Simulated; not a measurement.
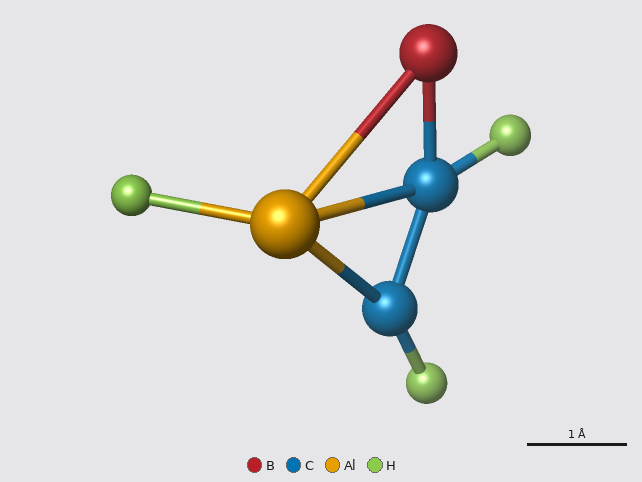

The picture shows the input geometry.

The calculation was set up as follows.

```yaml
crystal:
  periodic: [false, false, false]
  atoms:
    - {symbol: B, position_ang: [1.823506, 0.122230, 0.797721]}
    - {symbol: C, position_ang: [0.801978, -0.825416, 0.417370]}
    - {symbol: C, position_ang: [-0.381279, -1.143232, -0.082200]}
    - {symbol: Al, position_ang: [-0.247201, 0.847117, -0.173527]}
    - {symbol: H, position_ang: [-0.782948, -2.153779, -0.183429]}
    - {symbol: H, position_ang: [1.533316, -1.419954, 0.902416]}
    - {symbol: H, position_ang: [-0.053166, 1.481810, -1.639559]}
basis:
  gaussian: {orbitals: def2-SVPD}
total_charge: -1
hamiltonian: {xc: pbe, dispersion: d4}
relax: {f_tol: 0.03, max_steps: 250}
```

It was started with:

```sh
dft run in.yaml --threads 2 --pin off --events-out ev --progress --plain --max-ram 4352MiB
```

What the program printed (its end):

```
mean field -9381.18920152 eV, -344.7523443575 hartree, gradient 1.2e-5 eV, S^2 0.000000; 1 other end points of the search recorded, 0 dependent functions left out
the calculation of the forces begins
reference -9381.18925202 eV, -344.7523462133 hartree; 17, 17 occupied and 91, 91 virtual orbitals, 918 factors
Total energy: -9381.36815318 eV, -344.7589207095 hartree
Atom 0 at     1.119593     0.297852     1.281257 Å, force    -0.006182     0.011399     0.001767 eV/Å
Atom 1 at     1.098102    -0.975589     0.466927 Å, force     0.007979    -0.007441     0.003921 eV/Å
Atom 2 at    -0.266321    -1.090820    -0.053441 Å, force     0.009822    -0.018088     0.003736 eV/Å
Atom 3 at    -0.022996     0.755794    -0.420757 Å, force    -0.004959     0.009190    -0.001006 eV/Å
Atom 4 at    -0.941120    -1.928188     0.218740 Å, force    -0.002200     0.013290    -0.003882 eV/Å
Atom 5 at     1.884727    -1.753115     0.345471 Å, force    -0.003391    -0.006684    -0.005884 eV/Å
Atom 6 at    -0.177778     1.602843    -1.799405 Å, force    -0.001068    -0.001667     0.001349 eV/Å
Dipole moment:    -0.262464    -0.299299    -0.606372 e Å
```

Timing: a run of the calculation behind this (7 atoms in its input) took 24 s of wall time on 2 threads of Arm Neoverse V2. The host was shared with other jobs. The program was a development build.
